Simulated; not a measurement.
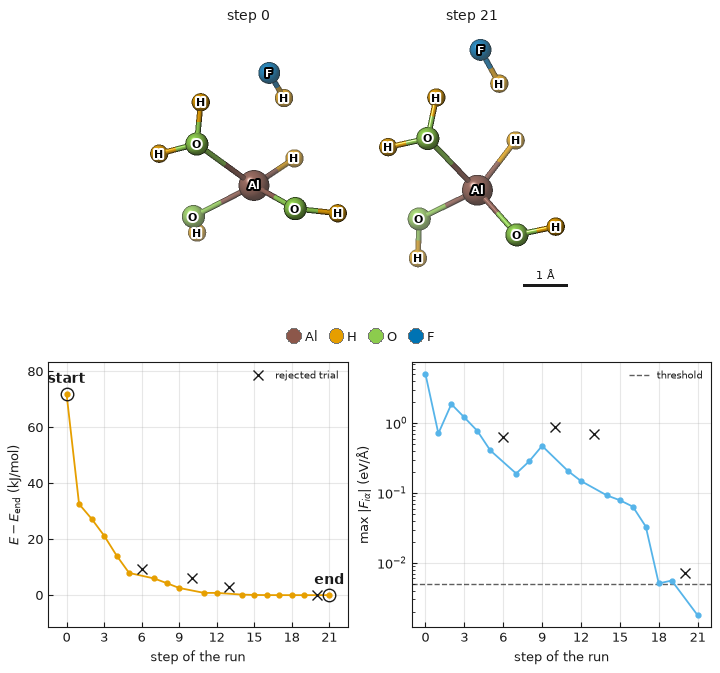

First and last geometry of a relaxation of AlH$_{6}$O$_{3}$F (started from a transition state, displaced along its imaginary mode), with the history of the run. A ball-and-stick model, seen at a tilt.

All numbers below come from RKS PBE0-D4/def2-TZVP.

Input
```yaml
crystal:
  periodic: [false, false, false]
  atoms:
    - {symbol: Al, position_ang: [-0.565707, -0.102945, -0.133280]}
    - {symbol: H, position_ang: [-0.167837, -1.401328, -0.986133]}
    - {symbol: O, position_ang: [-0.805496, 1.218222, -1.212686]}
    - {symbol: O, position_ang: [-1.426500, -0.549058, 1.272319]}
    - {symbol: H, position_ang: [1.533781, 0.803612, 1.010766]}
    - {symbol: O, position_ang: [0.647282, 1.134431, 0.839465]}
    - {symbol: H, position_ang: [1.194046, -1.435667, -0.397080]}
    - {symbol: F, position_ang: [1.807928, -1.148256, 0.127962]}
    - {symbol: H, position_ang: [-1.124007, 1.030656, -2.116979]}
    - {symbol: H, position_ang: [-1.799448, -1.462563, 1.327404]}
    - {symbol: H, position_ang: [0.706058, 1.912897, 0.268144]}
basis:
  gaussian: {orbitals: def2-TZVP}
hamiltonian: {xc: pbe0, dispersion: d4}
relax: {f_tol: 0.005, max_steps: 200}
```

Run as
```bash
dft run in.yaml --threads 8 --pin off --events-out ev --progress --plain --max-ram 19148MiB
```

What do the curves and the structures tell?

Answer. It converged. After 17 accepted moves (21 points after the start) the energy has fallen by 71.9 kJ/mol. Largest force component: 5.1 eV/Å at the start, 0.0018 eV/Å at the end. The line search rejected the trial steps at points 6, 10, 13, 20 of the run, counted from 0. The atom that moves furthest after the best rigid fit is H9 (0.74 Å). By element the largest moves are H 0.74 Å, O 0.69 Å, F 0.59 Å, Al 0.11 Å. Near-neighbour distances that change, for instance: Al1–F8 2.607 → 3.219 Å, Al1–H7 2.223 → 2.536 Å, H7–F8 0.857 → 0.967 Å, Al1–O6 1.987 → 1.937 Å. Bond angles that change, for instance: H2–Al1–O6 127.8° → 97.9°, O4–Al1–O6 93.9° → 111.6°, O3–Al1–O4 130.2° → 118.5°. Among other motions, groups turn about Al1–O3 by about 70°, Al1–O4 by about 40°. Cost: 29 s on 8 threads of Arm Neoverse V2 (shared host).
